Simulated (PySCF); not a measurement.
**Frequency calculation of CH2OS2**

CH2OS2, computed with RKS PBE0-D4/def2-TZVP, density fitting (PySCF 2.14.0).

The geometry comes from this level: PBE0-D4/def2-TZVP.

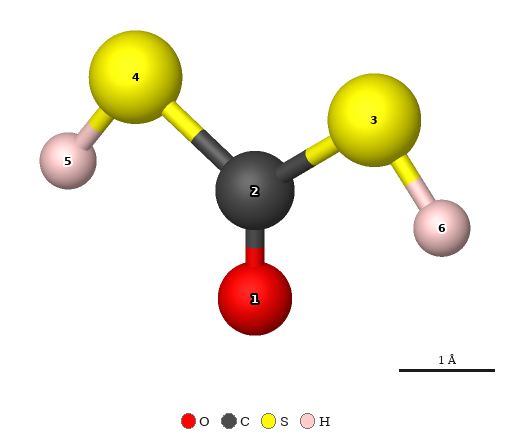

Figure 1. The input geometry (ball-and-stick view, seen at a tilt; atoms are numbered from 1 in the order of the input). Bond lengths as drawn: C–O 1.19 Å, C–S 1.78 Å and H–S 1.34 Å.

### Input
```python
import json, numpy as np
from pyscf import gto, scf, dft, mp, cc
EV, BOHR = 27.211386245988, 0.529177210903
mol = gto.M(atom="""
O -0.139637 -0.208769 0.870416
C 0.527129 0.330063 0.040042
S 2.018031 1.241450 0.369644
S 0.170504 0.335273 -1.702018
H -0.943439 -0.398968 -1.549859
H 1.947983 1.018966 1.692178
""", basis="def2-tzvp", charge=0, spin=0, max_memory=8670, verbose=0)
def mean_field(mol, dm=None):
    mf = dft.RKS(mol, xc="pbe0").density_fit()
    mf.conv_tol = 1e-9; mf.grids.level = 4
    mf.kernel(dm0=dm)
    if not mf.converged: mf = mf.newton().run(mf.mo_coeff, mf.mo_occ)
    assert mf.converged
    return mf
def d4(mol):
    from pyscf.dispersion.dftd4 import DFTD4Dispersion
    real = gto.M(atom=[(mol.atom_pure_symbol(i), mol.atom_coord(i)) for i in range(6)], unit='B', charge=mol.charge, spin=None, basis='def2-svp', verbose=0)
    r = DFTD4Dispersion(real, xc="pbe0", atm=True).get_dispersion(grad=True); return r["energy"], r["gradient"]
def energy_and_gradient(mol, dm=None):
    mf = mean_field(mol, dm); e, g = d4(mol)
    return mf, (mf.e_tot + e) * EV, (mf.nuc_grad_method().kernel()[:6] + g) * EV / BOHR
out = {}
from pyscf.hessian import thermo
mf = mean_field(mol); n = mol.natm; h = mf.Hessian().kernel(); x0 = mol.atom_coords()
for i in range(n):
    for a in range(3):
        g = []
        for s in (1, -1):
            x = x0.copy(); x[i, a] += s * 0.005; g.append(d4(mol.set_geom_(x, unit='B', inplace=False))[1])
        h[i, :, a, :] += (g[0] - g[1]) / 0.01
for i in range(n): h[i, i] -= h[i].sum(0)  # translational sum rule: the analytic Hessian lacks the grid's response
w = thermo.harmonic_analysis(mol, h, imaginary_freq=False)['freq_wavenumber']; r = w[w > 0] * 1.239842e-4; T = [298.15, 498.15, 698.15, 898.15]
print("Vibrations: " + " ".join(f"{a:.2f}" for a in w) + f" cm⁻¹, zero-point energy {r.sum() / 2:.6f} eV")
A = [r.sum() / 2 + 8.617333e-5 * t * np.log(1 - np.exp(-r / 8.617333e-5 / t)).sum() for t in T]
out.update(energy=(mf.e_tot + d4(mol)[0]) * EV, converged=True, hessian=(h.transpose(0, 2, 1, 3).reshape(3 * n, -1) * EV / BOHR**2).round(5).tolist(), temperatures=T, free_energy=A)
out['s2'] = mf.spin_square()[0]; out['nelec'] = mol.nelec
print(f"Total energy {out['energy']:.6f} eV, <S^2> {out['s2']:.4f}")
json.dump(out, open("out.json", "w"), default=float)
```

Hardware: 4 threads of Intel Xeon @ 2.50GHz, 180 GiB of memory available, shared host.

Run as:
```bash
OMP_NUM_THREADS=4 python run.py
```

### What the program printed
```
Vibrations: 187.27 252.92 385.01 423.88 551.25 587.36 734.46 956.03 1004.02 1789.46 2715.87 2716.81 cm⁻¹, zero-point energy 0.762772 eV
Total energy -24778.548871 eV, <S^2> 0.0000
```

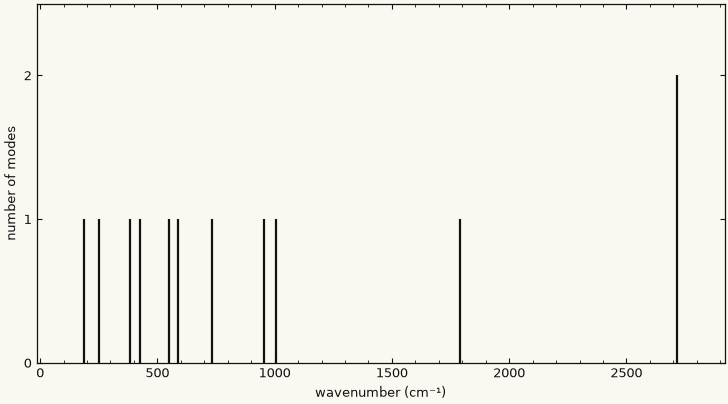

Figure 2. Harmonic vibrational wavenumbers from the force constants; neighbouring modes closer than 11 cm⁻¹ are counted in one stick. 12 modes from 187 to 2717 cm⁻¹, none imaginary.

### Summary

```csv
quantity,value
outcome,converged
total energy,−24778.5489 eV
wall time,2.9 min (CPU time 9 min)
peak memory,2 GiB
```
